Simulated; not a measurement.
# Calculations on CH₆BFO

Part 1: Relaxation

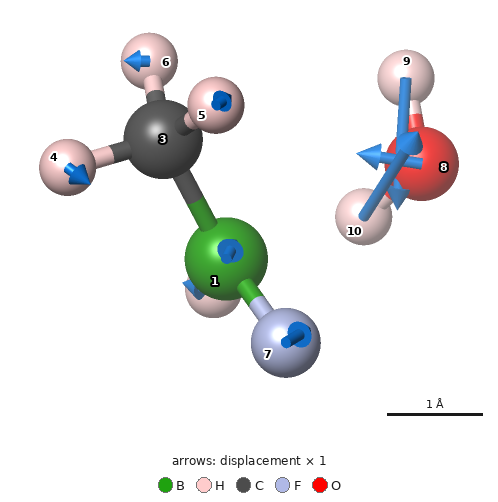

A relaxation of CH₆BFO. The starting structure is drawn; blue arrows show the displacements, at their true length. The two geometries are superimposed by the best rigid fit.

Style: ball-and-stick. Shown from a free direction.

The run was meant to prepare an end point of a later path (reaction) calculation, from a guessed geometry; whether the relaxed structure still is that end point isn't judged here.

The calculation used an electronic-structure code, RKS PBE0/def2-SVPD. Set-up: no spin polarisation; force threshold 0.03 eV/Å; at most 50 steps.

**Atoms of which element are displaced furthest, and by how much?**

Hydrogen: up to 1.67 Å, against 0.71 Å for oxygen.

**What did the optimiser do to the structure, and how much energy did it gain?**

The largest move after the best rigid fit is that of an H atom, 1.67 Å. By element the largest moves are H 1.67 Å, O 0.71 Å, F 0.55 Å, B 0.43 Å, C 0.09 Å. Among the contacts that change: B–O 2.606 → 1.753 Å, B–F 1.333 → 1.392 Å, B–C 1.557 → 1.583 Å, B–H 1.201 → 1.220 Å. Among the angles between lasting bonds that change: C–B–F 119.9° → 115.5°, H–B–C 124.0° → 120.0°. Over 31 accepted moves (38 points after the start) the energy falls by 0.276 eV. The largest force component goes from 0.87 to 0.01 eV/Å. The line search rejected the trial steps at points 12, 15, 20, 24, 27, 32, 34 of the run, counted from 0. The forces were under the threshold at step 31 (counted from 0), but the run went on from there. Cost: 58 s on 4 threads of Intel(R) Xeon(R) Platinum 8488C (Sapphire Rapids), with other jobs on the host, peak memory 0.31 GiB.

Part 2: Relaxation

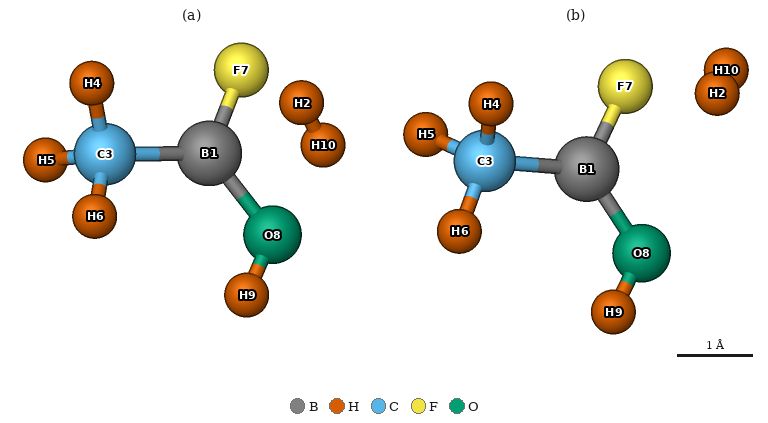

The structure of CH6BFO before (left) and after (right) a relaxation, at one scale.

Style: ball-and-stick. Shown at a tilt.

The run was meant to prepare an end point of a later path (reaction) calculation, from a guessed geometry; whether the relaxed structure still is that end point isn't judged here.

Method: RKS PBE0/def2-SVPD. (no spin polarisation; force threshold 0.03 eV/Å; at most 50 steps)

### What changed between the two?

Over 31 accepted moves (35 points after the start) the energy falls by 18.5 kJ/mol. Largest force component: 1.8 eV/Å at the start, 0.018 eV/Å at the end. The line search rejected the trial steps at points 10, 12, 14, 20 of the run, counted from 0. The forces were under the threshold at step 11 (counted from 0), but the run went on from there. The largest move after the best rigid fit is that of H10, 1.05 Å. Largest moves by element: H 1.05 Å, O 0.36 Å, B 0.27 Å, F 0.24 Å, C 0.13 Å. Some distances before and after: H2–H10 0.717 → 0.761 Å, B1–O8 1.382 → 1.353 Å. The run took 53 s on 4 threads of Intel(R) Xeon(R) Platinum 8488C (Sapphire Rapids) (shared host), peak memory 0.31 GiB.

Limits of the set-up: the start holds two separate molecules, 2.2 Å apart at their closest, whose relative position is a soft coordinate and is computed without a dispersion correction.

Part 3: Path

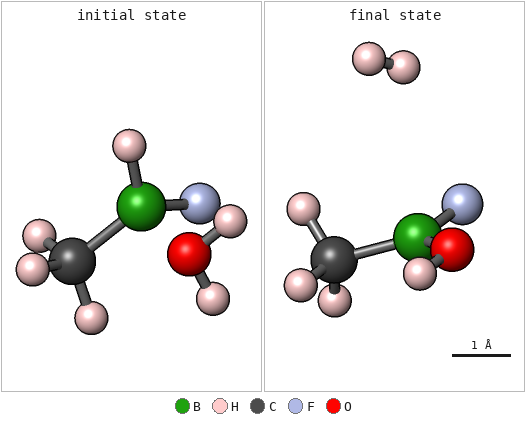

The two relaxed end points of a path for CH6BFO. The picture is a ball-and-stick view, seen at a tilt.

Method: RKS PBE0/def2-SVPD.

Run with 9 movable images; climbing image; force threshold 0.05 eV/Å; iteration limit 60.

Start:
```xyz
10

B     0.3004   -0.0896    0.3446
H     0.5673   -0.7590    1.3284
C     1.3327    0.0060   -0.8515
H     1.3584   -0.9603   -1.3794
H     1.0479    0.7652   -1.5999
H     2.3573    0.2181   -0.5127
F    -1.0409   -0.1431   -0.0245
O     0.3397    1.5042    1.0726
H    -0.2361    1.4779    1.8470
H    -0.0721    2.1112    0.4426
```

End:
```xyz
10

B     0.1299    1.0087   -0.1669
H     0.0182   -1.4306    2.0845
C     1.3497    0.3592   -0.9054
H     1.3376   -0.7313   -0.7544
H     1.2536    0.5178   -1.9910
H     2.3301    0.7411   -0.5892
F    -1.1058    0.5780   -0.4567
O     0.1842    1.9947    0.7573
H     1.0723    2.2955    0.9588
H    -0.6151   -1.2025    1.7304
```

> What barrier does the band find between them, and by what path?

Forward barrier 22.0 kcal/mol, backward barrier 42.6 kcal/mol, with image 6 at the top; the reaction energy is −20.6 kcal/mol. Breaking: B1–H2 (1.22 → 1.38 at the top → 3.32 Å), O8–H10 (0.97 → 1.23 at the top → 3.44 Å). Forming: B1–O8 (1.75 → 1.57 at the top → 1.35 Å), H2–H10 (3.07 → 1.05 at the top → 0.76 Å). The band converged in 24 iterations, with a climbing image at the top. At the top, the vibrational analysis gives one imaginary mode (1361i cm⁻¹), as a transition state must have.

Energies of the converged images:

```
image  path (Å)  E (kcal/mol)
    0      0.00           0.0
    1      0.71           0.2
    2      1.43           0.6
    3      2.14           1.2
    4      2.86           1.7
    5      3.57           3.9
    6      4.29          22.0
    7      5.12         -12.3
    8      5.96         -19.9
    9      6.80         -20.5
   10      7.63         -20.6
```

The geometry at the top of the path:

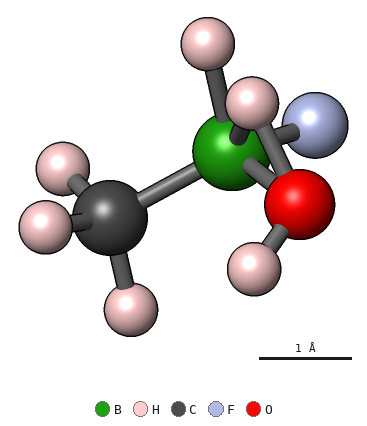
